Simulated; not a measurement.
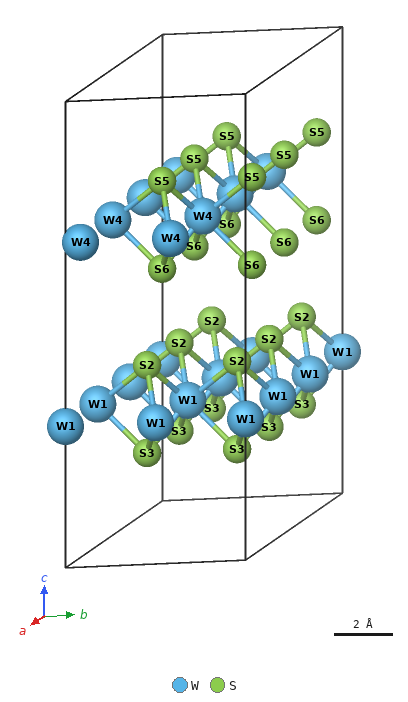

Figure 1. The input geometry (ball-and-stick view of the 3 × 2 repeat of the cell, with the vacuum cut short, seen slightly off an axis; atoms are numbered from 1 in the order of the input). Near neighbours in the crystal (not all of them lie inside the picture): W has 6 S at 2.41 Å; S has 3 W at 2.41 Å.

**Single-point calculation of WS₂**

The run: single-point calculation of WS₂ (slab, 6 atoms in the cell). Method and program: DFT, PBE, dispersion d3bj, plane waves, PAW, PAW set soft_1, Ueff = 8 eV on W d, no spin polarisation.

Figures and captions count atoms from 1; the log counts them from 0 in places.

Input file:
```yaml
crystal:
  lattice:
    - [3.1595945778, 0.0, 0.0]
    - [-1.5797972889, 2.7362891701, 0.0]
    - [0.0, 0.0, 23.8037625957]
  atoms:
    - { symbol: W, position: [0.0, 0.0, 0.255259879] }
    - { symbol: S, position: [0.3333333333, 0.6666666667, 0.3213888408] }
    - { symbol: S, position: [0.3333333333, 0.6666666667, 0.1890457436] }
    - { symbol: W, position: [0.0, 0.1666666667, 0.5321412855] }
    - { symbol: S, position: [0.3333333333, 0.8333333333, 0.5983492434] }
    - { symbol: S, position: [0.3333333333, 0.8333333333, 0.46601361] }
basis:
  ecutwfc: 420
kpoints:
  mp_grid: { grid: [6, 6, 1] }
hamiltonian:
  xc: pbe
  pseudopotentials: { kind: paw, paw: { folder: soft_1 } }
  dispersion: d3bj
  hubbard: { sites: [{ species: W, l: d, u_eff: 8.0 }], double_counting: amf }
scf:
  occupations: { method: gaussian, width: 0.05 }
output:
  forces: true
  eigenvalues: true
efield:
  axis: 3
  dipole_correction: true
  ramp_width: 0.04
```

Machine: 1 thread of Arm Neoverse V1, 24 GiB of memory available, shared host.

Command:
```bash
dft run input.yaml --threads 1 --pin off --max-ram 3072MiB --backend cpu --events-out ev --progress --plain --runs-dir out
```

Output:
```
W: projections on atomic orbitals take those of the free atom [Kr 4d10 4f14] 5s2 5p6 5d4 6s2, of charge +0.00 (hamiltonian.pseudopotentials.projection_atoms); the dataset's partial waves leave at most 6.5e-5 of an orbital's norm unspanned inside its sphere
S: projections on atomic orbitals take those of the free atom [Ne] 3s2 3p4, of charge +0.00 (hamiltonian.pseudopotentials.projection_atoms); the dataset's partial waves leave at most 1.5e-7 of an orbital's norm unspanned inside its sphere
Engine: dft, aarch64-unknown-linux-gnu
Pseudopotentials: kind: paw
Pseudopotential: W, paw, valence charge 14, recommended cutoff 420 eV (normal), [file]
Pseudopotential: S, paw, valence charge 6, recommended cutoff 420 eV (normal), [file]
Functional definition: PBE
  parameter kappa = 0.804
  parameter beta = 0.06672455060314922
  exchange = pbe_x(kappa = kappa, mu = beta*pi^2/3)
  correlation = pbe_c(beta = beta)
Crystal: 6 atoms, lattice volume = 205.797 Å³
Basis set: ecut = 420 eV, 3979 PW (Γ), exchange–correlation on 48×48×320 points (8 copies of the dense FFT grid, shifted against one another)
Bands: 32, of which v1, the nominal top of the filled ones, is band 26 counted from 1 (25 counted from 0)
Symmetry: 1 space group operations
Space group: P1 (ITA 1), of the structure as read, at distance tolerance 5.9e-5 Å
k-points: 20 of 36 (time reversal used)
Non-local potential: W, projectors of the file, l = 0: 3, l = 1: 2, l = 2: 2, l = 3: 1
Non-local potential: S, projectors of the file, l = 0: 2, l = 1: 2, l = 2: 1
PAW form: soft (Blöchl's): semilocal exchange-correlation on the pseudo side does not see the compensation charge
PAW one-centre angular grid: W, 590 points (default); XC on 64 Gauss nodes
PAW one-centre angular grid: S, 110 points (default); XC on 64 Gauss nodes
Initial density: superposition of atomic densities (neutral atoms: chi_scale 0, normalization atom)
Initial wavefunctions: pseudopotential atomic-orbital guess
Functional: x = pbe(κ = 0.804, μ = 0.2195149727645171), c = pbe(β = 0.06672455060314922)
SCF iter   1: F=—  HF=-24387.944782 eV  |F-HF|=—  |Δ(HF+E_count)|=         —  Δρ=3.40e-2  dr2=2.73e0  ethr=3.10e-3  p=0.000 e·Å  D=3.59e-8 V/Å  ΔV_dip=-0.00 eV  dr2_dipole=3.65e-7  V_vac-E_F(+/−)=5.66/5.66 eV  ⟨swp⟩=9.7  Hψ=3824  notcnv=0
efield: sawtooth ramp at fractional position 0.8737 (placed from the atoms, in the widest stretch of the axis that holds none; the zero of the levels goes with the place), width 0.0400; the density the first Hamiltonian is built on has a dipole p = 0.000 e·Å; the dipole correction subtracts the counter field D = 3.59e-8 V/Å, which shifts the + side's vacuum level by -0.00 eV against the − side's; the planar-averaged density in the ramp window peaks in size at 1.0e-6 e/Å³
preconditioner: auto → none  [insulator: Δε(μ)=1.601 eV  Ē_g=8.721 eV  σ=0.050 eV  W_gap=1.00  n_scr=16 (ndim 8)  ℏωp=15.5 eV  f_vac=0.447  D(μ)=0.00/eV (n_scr^D=0)  ε∞_Penn≈4.2]
SCF iter   2: F=—  HF=-24387.308846 eV  |F-HF|=—  |Δ(HF+E_count)|=   6.36e-1  Δρ=1.47e-2  dr2=4.68e-1  ethr=3.10e-3  p=-0.000 e·Å  D=-4.01e-4 V/Å  ΔV_dip=0.01 eV  dr2_dipole=7.58e-6  V_vac-E_F(+/−)=5.07/5.06 eV  ⟨swp⟩=3.8  Hψ=1781  notcnv=0  defer=35
SCF iter   3: F=—  HF=-24387.516427 eV  |F-HF|=—  |Δ(HF+E_count)|=   2.08e-1  Δρ=1.49e-2  dr2=1.46e0  ethr=9.00e-4  p=0.002 e·Å  D=1.55e-3 V/Å  ΔV_dip=-0.04 eV  dr2_dipole=1.58e-4  V_vac-E_F(+/−)=4.34/4.38 eV  ⟨swp⟩=4.9  Hψ=1365  notcnv=0  defer=41
SCF iter   4: F=—  HF=-24387.335088 eV  |F-HF|=—  |Δ(HF+E_count)|=   1.81e-1  Δρ=6.17e-3  dr2=2.14e-1  ethr=9.00e-4  p=-0.003 e·Å  D=-2.44e-3 V/Å  ΔV_dip=0.06 eV  dr2_dipole=3.95e-4  V_vac-E_F(+/−)=5.26/5.20 eV  ⟨swp⟩=4.1  Hψ=1331  notcnv=0  defer=41
SCF iter   5: F=—  HF=-24387.342059 eV  |F-HF|=—  |Δ(HF+E_count)|=   6.97e-3  Δρ=2.79e-3  dr2=1.32e-1  ethr=4.11e-4  p=0.009 e·Å  D=8.15e-3 V/Å  ΔV_dip=-0.19 eV  dr2_dipole=4.36e-3  V_vac-E_F(+/−)=5.22/5.41 eV  ⟨swp⟩=3.4  Hψ=1102  notcnv=0  defer=38
SCF iter   6: F=—  HF=-24387.334165 eV  |F-HF|=—  |Δ(HF+E_count)|=   7.89e-3  Δρ=1.68e-3  dr2=3.81e-3  ethr=2.54e-4  p=-0.001 e·Å  D=-7.93e-4 V/Å  ΔV_dip=0.02 eV  dr2_dipole=7.77e-5  V_vac-E_F(+/−)=5.11/5.09 eV  ⟨swp⟩=3.2  Hψ=1001  notcnv=0  defer=37
SCF iter   7: F=—  HF=-24387.350682 eV  |F-HF|=—  |Δ(HF+E_count)|=   1.65e-2  Δρ=8.09e-4  dr2=2.81e-3  ethr=7.34e-6  p=0.005 e·Å  D=4.61e-3 V/Å  ΔV_dip=-0.11 eV  dr2_dipole=1.13e-3  V_vac-E_F(+/−)=5.17/5.28 eV  ⟨swp⟩=3.4  Hψ=1556  notcnv=0  defer=37
SCF iter   8: F=—  HF=-24387.364634 eV  |F-HF|=—  |Δ(HF+E_count)|=   1.40e-2  Δρ=2.07e-3  dr2=8.78e-2  ethr=5.40e-6  p=-0.030 e·Å  D=-2.60e-2 V/Å  ΔV_dip=0.62 eV  dr2_dipole=4.37e-2  V_vac-E_F(+/−)=5.61/4.99 eV  ⟨swp⟩=3.6  Hψ=1571  notcnv=0  defer=41  recentre
SCF iter   9: F=—  HF=-24387.353301 eV  |F-HF|=—  |Δ(HF+E_count)|=   1.13e-2  Δρ=3.15e-4  dr2=4.95e-4  ethr=5.40e-6  p=0.001 e·Å  D=1.02e-3 V/Å  ΔV_dip=-0.02 eV  dr2_dipole=8.70e-5  V_vac-E_F(+/−)=5.25/5.27 eV  ⟨swp⟩=3.6  Hψ=1662  notcnv=0  defer=37
SCF iter  10: F=—  HF=-24387.354112 eV  |F-HF|=—  |Δ(HF+E_count)|=   8.11e-4  Δρ=2.46e-4  dr2=2.17e-4  ethr=9.52e-7  p=0.000 e·Å  D=1.95e-4 V/Å  ΔV_dip=-0.00 eV  dr2_dipole=6.69e-7  V_vac-E_F(+/−)=5.28/5.28 eV  ⟨swp⟩=2.0  Hψ=1217  notcnv=0  defer=37
SCF iter  11: F=—  HF=-24387.354533 eV  |F-HF|=—  |Δ(HF+E_count)|=   4.21e-4  Δρ=3.69e-4  dr2=1.13e-3  ethr=4.17e-7  p=0.000 e·Å  D=8.14e-5 V/Å  ΔV_dip=-0.00 eV  dr2_dipole=2.21e-6  V_vac-E_F(+/−)=5.28/5.28 eV  ⟨swp⟩=3.1  Hψ=1329  notcnv=0  defer=37  recentre
SCF iter  12: F=—  HF=-24387.354382 eV  |F-HF|=—  |Δ(HF+E_count)|=   1.51e-4  Δρ=7.14e-5  dr2=8.62e-6  ethr=4.17e-7  p=0.000 e·Å  D=1.28e-5 V/Å  ΔV_dip=-0.00 eV  dr2_dipole=2.82e-7  V_vac-E_F(+/−)=5.28/5.28 eV  ⟨swp⟩=3.1  Hψ=1327  notcnv=0  defer=37
SCF iter  13: F=—  HF=-24387.354289 eV  |F-HF|=—  |Δ(HF+E_count)|=   9.29e-5  Δρ=2.83e-5  dr2=3.88e-6  ethr=1.66e-8  p=-0.000 e·Å  D=-5.19e-5 V/Å  ΔV_dip=0.00 eV  dr2_dipole=2.04e-7  V_vac-E_F(+/−)=5.28/5.28 eV  ⟨swp⟩=2.4  Hψ=1236  notcnv=0  defer=37
SCF iter  14: F=—  HF=-24387.354289 eV  |F-HF|=—  |Δ(HF+E_count)|=   8.67e-8  Δρ=1.45e-5  dr2=1.35e-6  ethr=7.46e-9  p=0.000 e·Å  D=1.09e-5 V/Å  ΔV_dip=-0.00 eV  dr2_dipole=2.94e-9  V_vac-E_F(+/−)=5.28/5.28 eV  ⟨swp⟩=2.4  Hψ=979  notcnv=0  defer=37
SCF iter  15: F=—  HF=-24387.354289 eV  |F-HF|=—  |Δ(HF+E_count)|=   1.12e-7  Δρ=7.41e-6  dr2=2.62e-7  ethr=2.60e-9  p=0.000 e·Å  D=8.72e-6 V/Å  ΔV_dip=-0.00 eV  dr2_dipole=6.18e-9  V_vac-E_F(+/−)=5.28/5.28 eV  ⟨swp⟩=2.0  Hψ=864  notcnv=0  defer=37
SCF iter  16: F=—  HF=-24387.354289 eV  |F-HF|=—  |Δ(HF+E_count)|=   1.28e-8  Δρ=4.24e-6  dr2=1.35e-7  ethr=1.92e-10  p=-0.000 e·Å  D=-1.01e-5 V/Å  ΔV_dip=0.00 eV  dr2_dipole=8.84e-9  V_vac-E_F(+/−)=5.28/5.28 eV  ⟨swp⟩=14.9  Hψ=3393  notcnv=0
SCF iter  17: F=-24387.354289 eV  HF=-24387.354289 eV  |F-HF|=1.02e-8  |Δ(HF+E_count)|=   1.15e-8  Δρ=2.64e-6  dr2=2.64e-8  ethr=1.92e-10  p=0.000 e·Å  D=3.45e-6 V/Å  ΔV_dip=-0.00 eV  dr2_dipole=4.23e-11  V_vac-E_F(+/−)=5.28/5.28 eV  ⟨swp⟩=5.0  Hψ=2200  notcnv=0
SCF 1 converged in 17 iterations: F = -24387.354289 eV  dr2 = 2.64e-8
  greatest PAW one-centre occupation: 0.999 electrons in one spin orbital (limit 2), on the W atom at site 3 (counted from 0), in its partial waves of l = 0
```

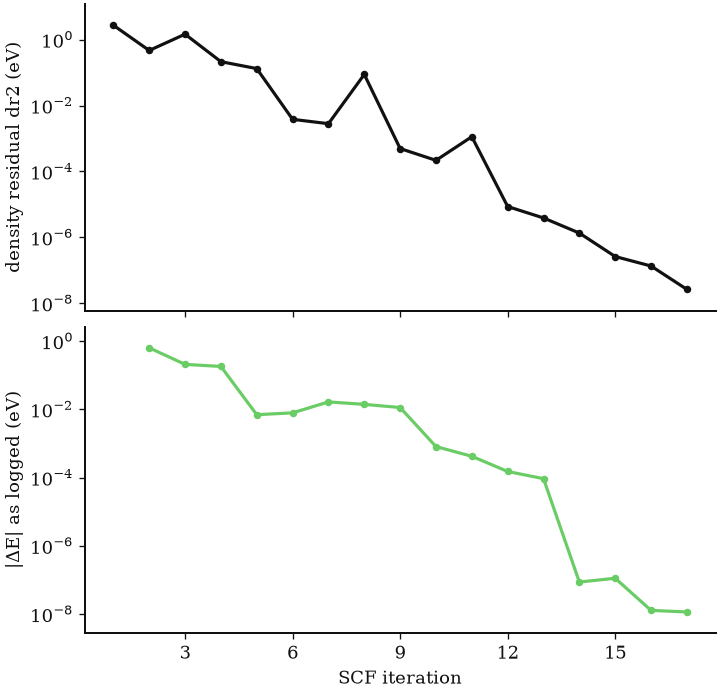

Figure 2. Convergence of the self-consistent field: density residual dr2 and size of the energy change against the SCF iteration. The residual falls unevenly and jumps up by a factor of two or more 3 times on the way down.

```
SCF converged after 17 iterations
Free energy (F): -24387.354289 eV
Harris-Foulkes:  -24387.354289 eV  (|F-HF|=1.02e-8)
Internal energy: -24387.354289 eV  (E = F + TS)
E sigma→0 (E₀):  -24387.354289 eV
Fermi energy:    3.401514 eV
Dipole field:    D = 0.000012 V/Å  (p = 0.000014 e·Å, saw-weighted, corrected)
Work function:   Φ+ = 5.2782 eV   Φ− = 5.2784 eV
Levels:          The Fermi level and band energies are counted from a zero that moves with the ramp; work functions are not
--- Per-component energies (eV) ---
  E_band       = -796.957793
  E_kinetic    = 1269.565323
  E_local      = -30730.689131  (includes V_loc(G=0)·N_el)
  E_nonlocal   = 87.969246
  E_hartree    = 14867.488944
  E_xc         = -892.208440
  E_vxc        = -795.226711  (∫ρ·V_xc dr)
  E_hubbard    = -0.522102  (on-site DFT+U / exact-exchange correction)
  E_vhub       = -1.044228  (the Hubbard potential's part of the band-sum identity)
  E_paw        = -19589.444331  (= ΣΔE_a)
  E_vpaw       = -362.531163  (= ΣTr[D̂ρ^β])
  E_aug_tail   = 0.000309  (compensation charges beyond the density's cutoff)
  E_efield     = 0.000000  (sawtooth field / dipole correction)
  E_vefield    = -0.000000  (∫n·V_field dr)
  E_ewald      = 10602.600469
  E_disp       = -2.114577  (pairwise vdW)
  E_smearing   = -0.000000  (= −TS)
  E_closure    = 0.000000  (closes the sum)
  Σ components = -24387.354289   (vs F -24387.354289, Δ=0.00e0)
DFT+U double counting: amf (around mean field; hamiltonian.hubbard.double_counting)
--- Forces (eV/Å), atoms counted from 1 ---
  atom   1  W      0.00341120    -0.00403211     0.00256160
  atom   2  S      0.01775629    -0.03086600     0.02754677
  atom   3  S     -0.00099302    -0.00005595    -0.03122416
  atom   4  W     -0.00178827     0.00494845    -0.00450989
  atom   5  S     -0.00054687    -0.00082111     0.03400246
  atom   6  S     -0.01785147     0.03081395    -0.02838548
  max |Σ_I F_I| component: 1.28e-5 eV/Å
--- Band table (eV; the first three rows and the last of 20) ---
  k-point 0: bands = ["-71.0748", "-71.0746", "-35.2345", "-35.2345", "-35.2085", "-35.2084", "-35.2071", "-35.2070", "-11.9011", "-11.8479", "-10.2685", "-10.1652", "-4.0625", "-3.7992", "0.0742", "0.0750", "0.0770", "0.0799", "0.3651", "1.1271", "1.6618", "1.6643", "1.6723", "1.6751", "1.9862", "2.5520", "5.9829", "5.9934", "6.0234", "6.0329", "6.1548", "6.1595"]
  k-point 1: bands = ["-71.0684", "-71.0683", "-35.3011", "-35.3000", "-35.2298", "-35.2284", "-35.2172", "-35.2171", "-11.4481", "-11.3936", "-10.0600", "-9.9676", "-3.4920", "-3.2258", "-0.9345", "-0.9183", "-0.2737", "0.0732", "0.5164", "0.5244", "1.0434", "1.0571", "1.3497", "1.6929", "1.8206", "2.1850", "5.0851", "5.3690", "5.6446", "5.6925", "6.0854", "6.2339"]
  k-point 2: bands = ["-71.0574", "-71.0574", "-35.4801", "-35.4790", "-35.2721", "-35.2708", "-35.1836", "-35.1836", "-10.3818", "-10.3282", "-9.6083", "-9.5400", "-3.0024", "-2.9098", "-1.9108", "-1.7192", "-1.5277", "-1.4025", "0.1668", "0.1828", "0.7725", "1.1596", "1.2077", "1.3763", "1.4007", "1.4249", "4.9772", "5.3111", "5.4825", "5.5143", "6.7965", "7.0836"]
  k-point 19: bands = ["-71.0531", "-71.0531", "-35.5662", "-35.5649", "-35.2930", "-35.2919", "-35.1670", "-35.1670", "-9.7035", "-9.6546", "-9.3469", "-9.2956", "-3.6637", "-3.6085", "-2.2265", "-2.1270", "-1.8254", "-1.6521", "-0.1783", "-0.1620", "0.6078", "1.0317", "1.5484", "1.7276", "1.7676", "1.7702", "5.6837", "5.7827", "5.7964", "5.8048", "7.0658", "7.3804"]
Occupation matrices written to [file]
```

Results in brief:

- outcome: converged
- electrons treated: 52
- free energy: −24387.3543 eV
- Fermi energy: 3.402 eV
- gap on the k-point mesh: 1.02 eV
- largest force (length of the vector): 0.046 eV/Å
- wall time: 22 s
- peak memory: 0.45 GiB

Notes:

Settings chosen away from the usual ones: hamiltonian.hubbard set to {"sites": [{"species": "W", "l": "d", "u_eff": 8.0}], "double_counting": "amf"}; kpoints.mp_grid.grid set to [6, 6, 1] (from [9, 9, 1]). These settings are looser than, or depart from, a standard set-up, so the numbers are not reference values for this system. Spin–orbit coupling is left out, which matters for W.
